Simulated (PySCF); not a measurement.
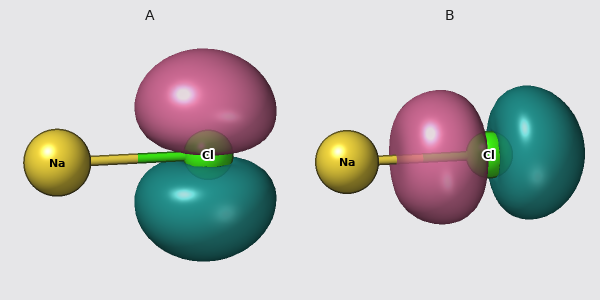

The picture shows: NaCl. Two frontier orbitals, each drawn at the value that holds 80 % of its norm (teal and pink are the two phases), in no order; of a degenerate pair one member is drawn.

All numbers below come from PBE0/aug-cc-pVDZ(-PP), non-relativistic Hamiltonian with scalar-relativistic core potentials where named, at a bond length of 2.387 Å in PySCF.

**Label each orbital by symmetry, say whether it is occupied, and order them by energy.**

Orbital B: σ, occupied, −6.96 eV; mainly on Cl (95 %).
Orbital A: π, occupied, −6.46 eV; mainly on Cl (100 %).
